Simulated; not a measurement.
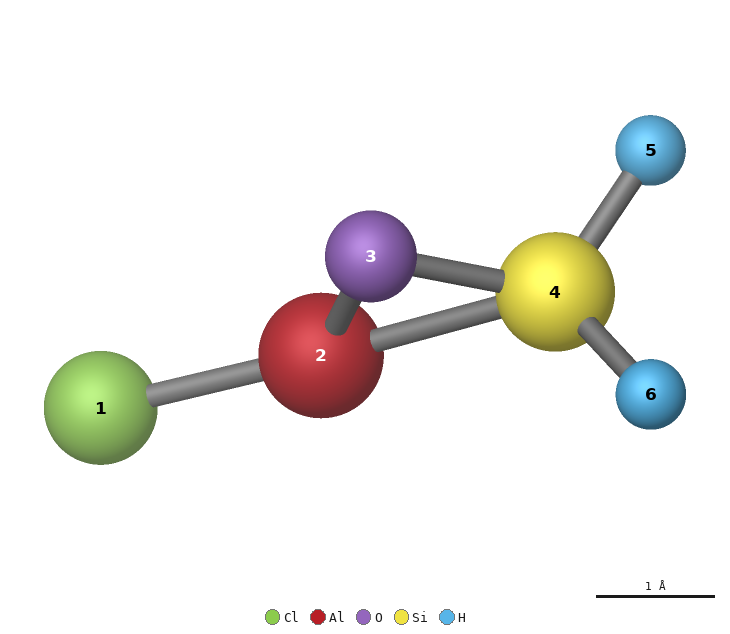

Atoms carry their numbers in the input. The computed structure is the end point of a PBE0-D4/def2-TZVP optimisation. No frequency run is at hand to confirm it as a minimum.

Give these bond angles: Cl1–Al2–O3, Cl1–Al2–Si4, O3–Al2–Si4, Al2–O3–Si4, Al2–Si4–O3, Al2–Si4–H5, O3–Si4–H5, H5–Si4–H6.

```json
{"angle": "Cl1–Al2–O3", "degrees": "129.6"}
{"angle": "Cl1–Al2–Si4", "degrees": "177.0"}
{"angle": "O3–Al2–Si4", "degrees": "47.5"}
{"angle": "Al2–O3–Si4", "degrees": "83.1"}
{"angle": "Al2–Si4–O3", "degrees": "49.4"}
{"angle": "Al2–Si4–H5", "degrees": "125.8"}
{"angle": "O3–Si4–H5", "degrees": "115.5"}
{"angle": "H5–Si4–H6", "degrees": "107.8"}
```

The PBE0-D4/def2-TZVP relaxation behind this (6 atoms in its input) took 23 s of wall time on 2 threads of Arm Neoverse V2. The host was shared, and the program was a development build.
